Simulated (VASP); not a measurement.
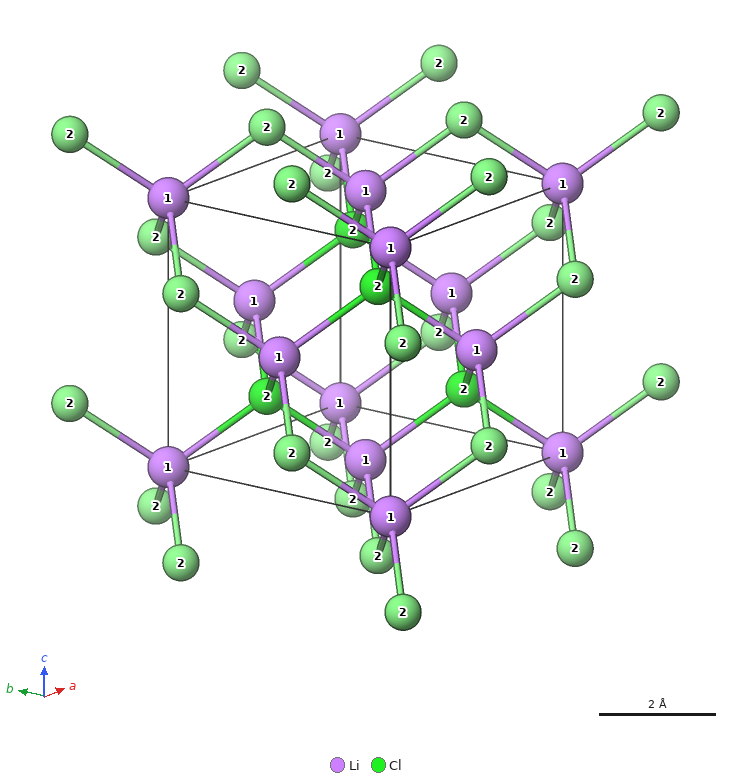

Figure 1. The input geometry (ball-and-stick view of the cell 4 times as large as that of the calculation, set on its symmetry axes, seen at an oblique angle; neighbours outside the cell are drawn fainter; atoms are numbered from 1 in the order of the input). Near neighbours in the crystal (not all of them lie inside the picture): Li has 4 Cl at 2.10 Å; Cl has 4 Li at 2.10 Å.

## LiCl: geometry relaxation

The run: geometry relaxation of LiCl (F-43m, 2 atoms in the cell). Method and program: DFT, plane waves, PAW, settings varied from a PBE run (VASP 6.6.1).

The structure was built on a prototype by a generator.

OSZICAR:
```
N       E                     dE             d eps       ncg     rms           ort
DAV:   1     0.451948603037E+02    0.45195E+02   -0.57951E+03   348   0.926E+02
DAV:   2    -0.422570707311E+01   -0.49421E+02   -0.47211E+02   348   0.154E+02
DAV:   3    -0.681630880550E+01   -0.25906E+01   -0.25763E+01   348   0.373E+01
DAV:   4    -0.693216442937E+01   -0.11586E+00   -0.11580E+00   348   0.771E+00
DAV:   5    -0.693403238009E+01   -0.18680E-02   -0.18679E-02   348   0.911E-01
SDA:   6    -0.667938033509E+01    0.25465E+00   -0.18679E-02   348   0.404E+00   0.000E+00
CGA:   7    -0.679897213508E+01   -0.11959E+00   -0.11953E+00   348   0.198E-01   0.929E-03
CGA:   8    -0.680883361290E+01   -0.98615E-02   -0.98467E-02   348   0.363E-02   0.420E-04
CGA:   9    -0.681039095952E+01   -0.15573E-02   -0.15551E-02   348   0.737E-03   0.115E-04
CGA:  10    -0.681060763009E+01   -0.21667E-03   -0.21647E-03   348   0.146E-03   0.561E-05
CGA:  11    -0.681066001537E+01   -0.52385E-04   -0.52108E-04   348   0.292E-04   0.295E-05
CGA:  12    -0.681067255486E+01   -0.12539E-04   -0.12369E-04   348   0.132E-04   0.118E-05
CGA:  13    -0.681067752173E+01   -0.49669E-05   -0.48762E-05   348   0.251E-05   0.126E-05
CGA:  14    -0.681067833022E+01   -0.80848E-06   -0.80741E-06   348   0.383E-06   0.487E-06
CGA:  15    -0.681067849502E+01   -0.16480E-06   -0.16434E-06   348   0.931E-07   0.680E-08
SDA:  16    -0.681067855520E+01   -0.60185E-07   -0.60238E-07   348   0.346E-07  -0.285E-07
   1 F= -.68106786E+01 E0= -.68106786E+01  d E =-.681068E+01
       N       E                     dE             d eps       ncg     rms           ort
SDA:   1    -0.504162016915E+01    0.17691E+01    0.00000E+00   348   0.483E+01   0.000E+00
CGA:   2    -0.677610507515E+01   -0.17345E+01   -0.17298E+01   348   0.124E+01   0.863E-01
CGA:   3    -0.719710345952E+01   -0.42100E+00   -0.42092E+00   348   0.563E+00   0.511E-02
CGA:   4    -0.733326885154E+01   -0.13617E+00   -0.13560E+00   348   0.769E-01  -0.738E-03
CGA:   5    -0.735868202524E+01   -0.25413E-01   -0.25415E-01   348   0.232E-01  -0.341E-05
CGA:   6    -0.736535399143E+01   -0.66720E-02   -0.66723E-02   348   0.548E-02   0.158E-04
CGA:   7    -0.736709773079E+01   -0.17437E-02   -0.17435E-02   348   0.175E-02   0.188E-04
CGA:   8    -0.736774030861E+01   -0.64258E-03   -0.64192E-03   348   0.687E-03   0.111E-04
CGA:   9    -0.736800102869E+01   -0.26072E-03   -0.26088E-03   348   0.168E-03  -0.251E-05
CGA:  10    -0.736805443028E+01   -0.53402E-04   -0.53402E-04   348   0.351E-04  -0.337E-06
CGA:  11    -0.736806610062E+01   -0.11670E-04   -0.11641E-04   348   0.899E-05   0.199E-05
CGA:  12    -0.736806960425E+01   -0.35036E-05   -0.34732E-05   348   0.280E-05   0.652E-06
CGA:  13    -0.736807087492E+01   -0.12707E-05   -0.12957E-05   348   0.938E-06  -0.232E-06
CGA:  14    -0.736807116329E+01   -0.28836E-06   -0.28830E-06   348   0.251E-06   0.115E-06
SDA:  15    -0.736807124252E+01   -0.79231E-07   -0.81965E-07   348   0.739E-07   0.628E-07
   2 F= -.73680712E+01 E0= -.73680712E+01  d E =-.557393E+00
       N       E                     dE             d eps       ncg     rms           ort
SDA:   1    -0.718095238999E+01    0.18712E+00    0.00000E+00   348   0.438E+00   0.000E+00
CGA:   2    -0.734725289600E+01   -0.16630E+00   -0.16625E+00   348   0.162E+00   0.287E-02
CGA:   3    -0.739603237099E+01   -0.48779E-01   -0.48748E-01   348   0.587E-01   0.201E-03
CGA:   4    -0.740851515404E+01   -0.12483E-01   -0.12463E-01   348   0.658E-02   0.184E-03
CGA:   5    -0.741063513078E+01   -0.21200E-02   -0.21205E-02   348   0.208E-02   0.262E-04
CGA:   6    -0.741120533674E+01   -0.57021E-03   -0.57060E-03   348   0.394E-03   0.563E-05
CGA:   7    -0.741132042379E+01   -0.11509E-03   -0.11519E-03   348   0.118E-03   0.238E-05
CGA:   8    -0.741135991082E+01   -0.39487E-04   -0.39484E-04   348   0.420E-04   0.139E-05
CGA:   9    -0.741137577717E+01   -0.15866E-04   -0.15885E-04   348   0.110E-04  -0.440E-06
CGA:  10    -0.741137939356E+01   -0.36164E-05   -0.36163E-05   348   0.249E-05  -0.396E-07
CGA:  11    -0.741138008780E+01   -0.69424E-06   -0.71382E-06   348   0.573E-06   0.414E-06
SDA:  12    -0.741138025567E+01   -0.16787E-06   -0.17914E-06   348   0.177E-06   0.182E-06
SDA:  13    -0.741138034935E+01   -0.93682E-07   -0.12460E-06   348   0.186E-06  -0.811E-07
   3 F= -.74113803E+01 E0= -.74113803E+01  d E =-.600702E+00
       N       E                     dE             d eps       ncg     rms           ort
SDA:   1    -0.736943154607E+01    0.41949E-01    0.00000E+00   348   0.869E-01   0.000E+00
CGA:   2    -0.740339378475E+01   -0.33962E-01   -0.33953E-01   348   0.361E-01   0.163E-03
CGA:   3    -0.741344363302E+01   -0.10050E-01   -0.10049E-01   348   0.119E-01   0.568E-04
CGA:   4    -0.741590756618E+01   -0.24639E-02   -0.24675E-02   348   0.132E-02   0.545E-04
CGA:   5    -0.741632005874E+01   -0.41249E-03   -0.41271E-03   348   0.424E-03   0.136E-04
CGA:   6    -0.741643629675E+01   -0.11624E-03   -0.11637E-03   348   0.764E-04   0.243E-05
CGA:   7    -0.741645829673E+01   -0.22000E-04   -0.22020E-04   348   0.228E-04   0.606E-06
CGA:   8    -0.741646562935E+01   -0.73326E-05   -0.73315E-05   348   0.771E-05   0.469E-06
CGA:   9    -0.741646854170E+01   -0.29124E-05   -0.29204E-05   348   0.212E-05  -0.150E-06
CGA:  10    -0.741646926042E+01   -0.71872E-06   -0.72048E-06   348   0.506E-06  -0.745E-07
SDA:  11    -0.741646936631E+01   -0.10589E-06   -0.11795E-06   348   0.127E-06   0.144E-06
SDA:  12    -0.741646938946E+01   -0.23151E-07   -0.28647E-07   348   0.412E-07   0.607E-07
   4 F= -.74164694E+01 E0= -.74164694E+01  d E =-.605791E+00
       N       E                     dE             d eps       ncg     rms           ort
SDA:   1    -0.741449647236E+01    0.19729E-02    0.00000E+00   348   0.366E-02   0.000E+00
CGA:   2    -0.741597322848E+01   -0.14768E-02   -0.14805E-02   348   0.163E-02  -0.375E-04
CGA:   3    -0.741639806659E+01   -0.42484E-03   -0.42534E-03   348   0.486E-03   0.108E-04
CGA:   4    -0.741649630455E+01   -0.98238E-04   -0.99387E-04   348   0.536E-04   0.111E-04
CGA:   5    -0.741651262130E+01   -0.16317E-04   -0.16319E-04   348   0.166E-04   0.329E-05
CGA:   6    -0.741651744459E+01   -0.48233E-05   -0.48359E-05   348   0.299E-05   0.533E-06
CGA:   7    -0.741651833193E+01   -0.88734E-06   -0.88797E-06   348   0.894E-06   0.770E-07
CGA:   8    -0.741651860222E+01   -0.27029E-06   -0.27030E-06   348   0.270E-06   0.107E-06
CGA:   9    -0.741651871514E+01   -0.11292E-06   -0.11273E-06   348   0.880E-07   0.238E-08
SDA:  10    -0.741651875022E+01   -0.35083E-07   -0.46934E-07   348   0.672E-07  -0.524E-07
   5 F= -.74165188E+01 E0= -.74165188E+01  d E =-.605840E+00
       N       E                     dE             d eps       ncg     rms           ort
SDA:   1    -0.741645947407E+01    0.59241E-04    0.00000E+00   348   0.138E-03   0.000E+00
CGA:   2    -0.741651257501E+01   -0.53101E-04   -0.52556E-04   348   0.552E-04   0.728E-05
CGA:   3    -0.741652939117E+01   -0.16816E-04   -0.16767E-04   348   0.199E-04  -0.196E-05
CGA:   4    -0.741653382961E+01   -0.44384E-05   -0.42570E-05   348   0.260E-05  -0.202E-05
CGA:   5    -0.741653463234E+01   -0.80272E-06   -0.82703E-06   348   0.104E-05  -0.473E-06
CGA:   6    -0.741653485703E+01   -0.22469E-06   -0.22166E-06   348   0.172E-06  -0.646E-07
CGA:   7    -0.741653491049E+01   -0.53461E-07   -0.54213E-07   348   0.615E-07  -0.219E-07
   6 F= -.74165349E+01 E0= -.74165349E+01  d E =-.161603E-04
```

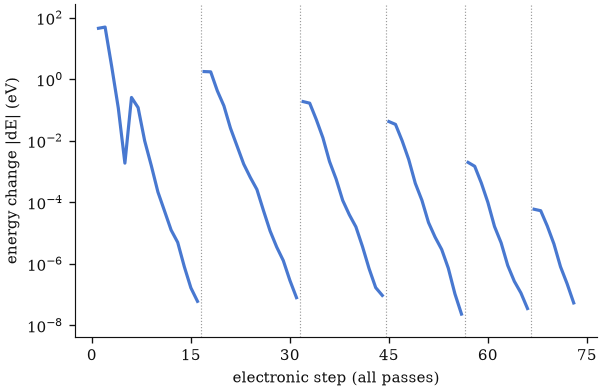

Figure 2. Convergence of the self-consistent field: energy change |dE| against the electronic step. Each stretch between dotted lines is the SCF of one geometry step of a relaxation. The 6 ionic steps take 7 to 16 electronic steps each. The density is held fixed in the first few steps, and dE rises again when its update begins.

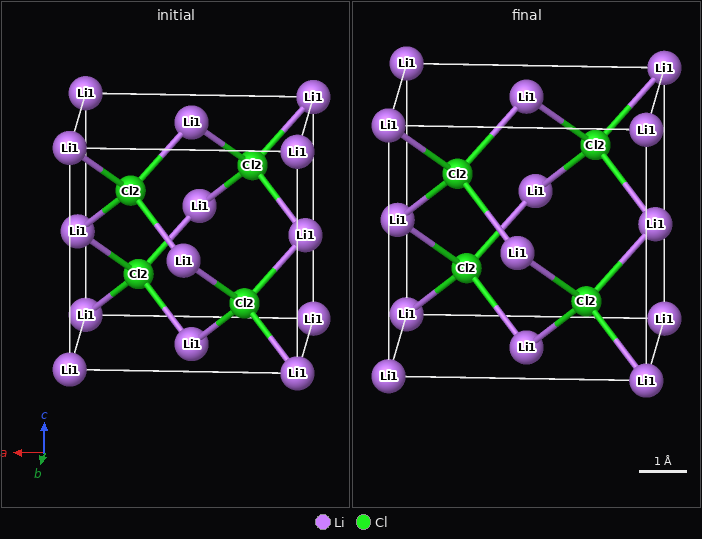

Figure 3. Before (left) and after (right) the relaxation, at one scale (ball-and-stick view of the cell 4 times as large as that of the calculation, set on its symmetry axes, seen at an oblique angle). No atom moves by more than 0.005 Å relative to the cell. Cell: a = b = c 4.859 → 5.498 Å (+13.2 %). Volume +44.9 %. Distances before and after: Li1–Cl2 2.104 → 2.381 Å. The space group stays F-43m (No. 216). (Atoms are counted from 1 in the order of the input.)

Parts of OUTCAR:
```
k-points           NKPTS =     29   k-points in BZ     NKDIM =     29   number of bands    NBANDS=     12

   NELECT =      10.0000    total number of electrons

   dimension x,y,z NGX =    28 NGY =   28 NGZ =   28
   dimension x,y,z NGXF=    56 NGYF=   56 NGZF=   56

  energy-cutoff  :      600.00
  volume of cell :       41.56
      direct lattice vectors                 reciprocal lattice vectors
     0.000000000  2.749227164  2.749227164    -0.181869293  0.181869293  0.181869293
     2.749227164  0.000000000  2.749227164     0.181869293 -0.181869293  0.181869293
     2.749227164  2.749227164 -0.000000000     0.181869293  0.181869293 -0.181869293

 k-points in reciprocal lattice and weights: KPOINTS created by Atomic Simulation Env
   0.00000000  0.00000000  0.00000000       0.002
   0.12500000  0.00000000  0.00000000       0.016
   0.25000000  0.00000000  0.00000000       0.016
   0.37500000  0.00000000  0.00000000       0.016
   0.50000000  0.00000000  0.00000000       0.008
   0.12500000  0.12500000  0.00000000       0.012
   0.25000000  0.12500000  0.00000000       0.047
   0.37500000  0.12500000  0.00000000       0.047
   0.50000000  0.12500000  0.00000000       0.047
  -0.37500000  0.12500000  0.00000000       0.047
  -0.25000000  0.12500000  0.00000000       0.047
  -0.12500000  0.12500000  0.00000000       0.023
   0.25000000  0.25000000  0.00000000       0.012
   0.37500000  0.25000000  0.00000000       0.047
   0.50000000  0.25000000  0.00000000       0.047
  -0.37500000  0.25000000  0.00000000       0.047
  -0.25000000  0.25000000  0.00000000       0.023
   0.37500000  0.37500000  0.00000000       0.012
   0.50000000  0.37500000  0.00000000       0.047
  -0.37500000  0.37500000  0.00000000       0.023
   0.50000000  0.50000000  0.00000000       0.006
   0.37500000  0.25000000  0.12500000       0.047
   0.50000000  0.25000000  0.12500000       0.094
  -0.37500000  0.25000000  0.12500000       0.047
   0.50000000  0.37500000  0.12500000       0.047
  -0.37500000  0.37500000  0.12500000       0.094
  -0.25000000  0.37500000  0.12500000       0.047
  -0.37500000  0.50000000  0.12500000       0.023
  -0.25000000  0.50000000  0.25000000       0.012

 E-fermi :  -0.6548

 k-point     1 :       0.0000    0.0000    0.0000
  band No.  band energies     occupation
      1     -44.1317      2.00000
      2     -13.9356      2.00000
      3      -1.2397      2.00000
      4      -1.2397      2.00000
      5      -1.2397      2.00000
      6       4.7584      0.00000
      7       8.9146      0.00000
      8       8.9146      0.00000
      9       8.9146      0.00000
     10      13.2439      0.00000
     11      13.2439      0.00000
     12      16.3690      0.00000

 k-point     2 :       0.1250    0.0000    0.0000
  band No.  band energies     occupation
      1     -44.1315      2.00000
      2     -13.8966      2.00000
      3      -1.6007      2.00000
      4      -1.2843      2.00000
      5      -1.2843      2.00000
      6       5.1622      0.00000
      7       9.0111      0.00000
      8       9.0841      0.00000
      9       9.0841      0.00000
     10      12.7404      0.00000
     11      12.7404      0.00000
     12      15.3820      0.00000

 k-point     3 :       0.2500    0.0000    0.0000
  band No.  band energies     occupation
      1     -44.1310      2.00000
      2     -13.7990      2.00000
      3      -2.3435      2.00000
      4      -1.3873      2.00000
      5      -1.3873      2.00000
      6       6.0242      0.00000
      7       9.1949      0.00000
      8       9.2949      0.00000
      9       9.2949      0.00000
     10      12.5588      0.00000
     11      12.5588      0.00000
     12      14.8368      0.00000

 k-point     4 :       0.3750    0.0000    0.0000
  band No.  band energies     occupation
      1     -44.1305      2.00000
      2     -13.6966      2.00000
      3      -2.9747      2.00000
      4      -1.4844      2.00000
      5      -1.4844      2.00000
      6       6.7993      0.00000
      7       9.1877      0.00000
      8       9.1877      0.00000
      9       9.3431      0.00000
     10      13.5676      0.00000
     11      13.5676      0.00000
     12      14.9034      0.00000

 k-point     5 :       0.5000    0.0000    0.0000
  band No.  band energies     occupation
      1     -44.1303      2.00000
      2     -13.6527      2.00000
      3      -3.2151      2.00000
      4      -1.5231      2.00000
      5      -1.5231      2.00000
      6       7.0972      0.00000
      7       9.0844      0.00000
      8       9.0844      0.00000
      9       9.4187      0.00000
     10      14.8397      0.00000
     11      14.8397      0.00000
     12      15.0786      0.00000

 [... the levels of 23 k-points are left out ...]

 k-point    29 :      -0.2500    0.5000    0.2500
  band No.  band energies     occupation
      1     -44.1299      2.00000
      2     -13.5615      2.00000
      3      -2.6120      2.00000
      4      -2.3414      2.00000
      5      -2.1951      2.00000
      6       6.8939      0.00000
      7       9.5057      0.00000
      8       9.5245      0.00000
      9      10.6027      0.00000
     10      12.7871      0.00000
     11      15.0405      0.00000
     12      15.7690      0.00000

  Total       -0.0073753     -0.0073753     -0.0073753      0.0000000     -0.0000000      0.0000000
  in kB       -0.2843331     -0.2843331     -0.2843331      0.0000000     -0.0000000      0.0000000
  external PRESSURE =      -0.2843331 kB  Pullay stress =       0.0000000 kB

 POSITION                                       TOTAL-FORCE (eV/Angst)
 -----------------------------------------------------------------------------------
      0.00000      0.00000      0.00000         0.000000     -0.000000      0.000000
      1.37461      1.37461      1.37461        -0.000000      0.000000     -0.000000
 -----------------------------------------------------------------------------------
    total drift:                                0.000000      0.000000      0.000000

  FREE ENERGIE OF THE ION-ELECTRON SYSTEM (eV)
  ---------------------------------------------------
  free  energy   TOTEN  =        -7.4165349105 eV

  energy  without entropy=       -7.4165349105  energy(sigma->0) =       -7.41653491
```

CONTCAR:
```
Li Cl
   1.00000000000000
     0.0000000000000000    2.7492271642503932    2.7492271642503932
     2.7492271642503932    0.0000000000000000    2.7492271642503932
     2.7492271642503932    2.7492271642503932   -0.0000000000000000
  Li              Cl
     1     1
Direct
     0.0000000000000000    0.0000000000000000    0.0000000000000000
     0.2500000000000000    0.2500000000000000    0.2500000000000000

  0.00000000E+00  0.00000000E+00  0.00000000E+00
  0.00000000E+00  0.00000000E+00  0.00000000E+00
```

This output came from the following input.

INCAR:
```
ENCUT = 600.000000
SIGMA = 0.020000
EDIFF = 1.00e-07
EDIFFG = -5.00e-03
GGA = PE
PREC = Accurate
IBRION = 2
ISIF = 3
ISMEAR = -1
NBANDS = 12
NELM = 120
NSW = 40
LASPH = .TRUE.
LCHARG = .FALSE.
LWAVE = .FALSE.
LREAL = .FALSE.
ALGO = Conjugate
```

KPOINTS:
```
KPOINTS created by Atomic Simulation Environment
0
Gamma
8 8 8
0 0 0
```

POSCAR:
```
Li Cl
 1.0000000000000000
     0.0000000000000000    2.4292589925999999    2.4292589925999999
     2.4292589925999999    0.0000000000000000    2.4292589925999999
     2.4292589925999999    2.4292589925999999    0.0000000000000000
 Li  Cl
   1   1
Cartesian
  0.0000000000000000  0.0000000000000000  0.0000000000000000
  1.2146294962999999  1.2146294962999999  1.2146294962999999
```

Command:
```bash
mpirun -np 1 vasp_std
```

Summary:

- outcome: converged
- space group (tolerance 0.01 Å): F-43m (216)
- electrons treated: 10
- free energy: −7.4165 eV
- Fermi energy: −0.655 eV
- pressure: −0.03 GPa
- final volume: 41.56 Å³
- largest force (length of the vector) at the end: under 0.001 eV/Å
- final cell: a = 3.888 Å, b = 3.888 Å, c = 3.888 Å, α = 60.00°, β = 60.00°, γ = 60.00°
- hardware: 1 CPU thread, shared host
- wall time: 81 s
- peak memory: 0.16 GiB

Settings chosen away from the usual ones: ALGO = Conjugate. The volume changed by more than 5 % on the plane waves of the start, so the result carries a basis error; a second relaxation from the end is advised.

Hardware used: one MPI rank of Intel Xeon Platinum 8488C. The machine was shared with other jobs.
